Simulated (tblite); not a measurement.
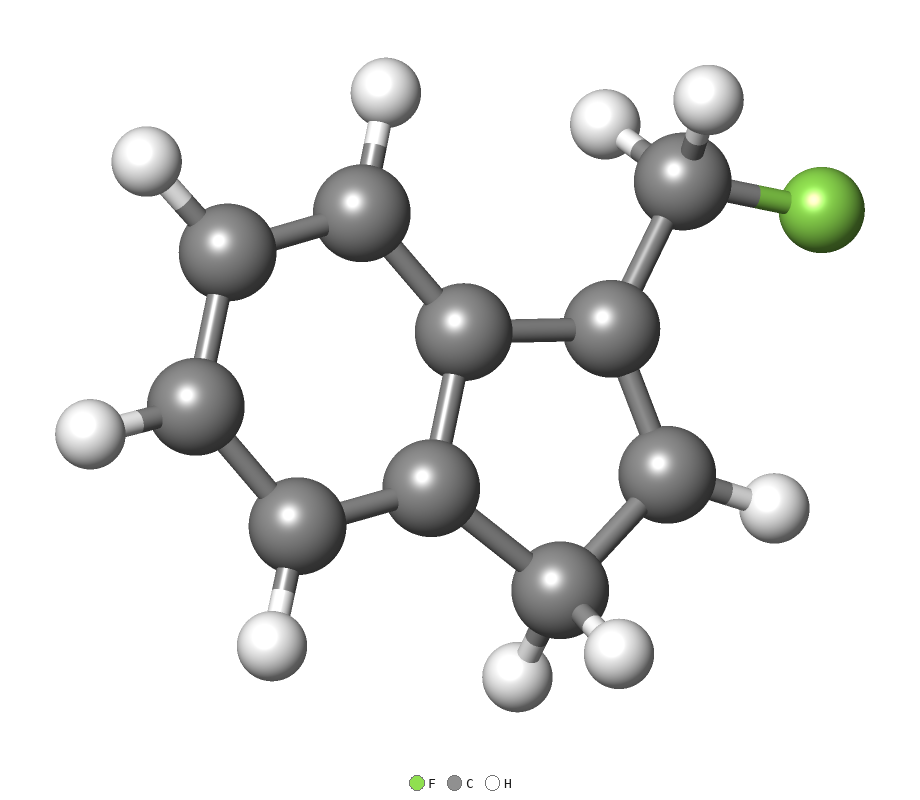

The picture comes from a calculation with tblite.

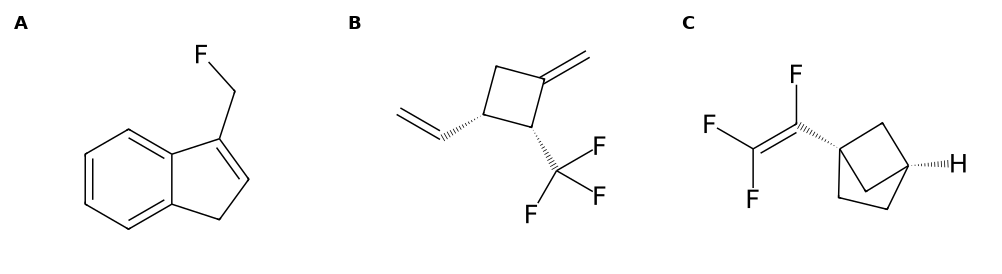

The first picture shows one of the molecules drawn in the second. Which?

Answer. A, `FCC1=CCc2ccccc21`.

Timing: 3 timed runs behind this (inputs of 20 atoms) took 0.51 to 2.3 s of wall time each, on 1 to 2 threads of various AMD EPYC, Arm Neoverse and Intel Xeon processors. The hosts were shared, so the times are rough.
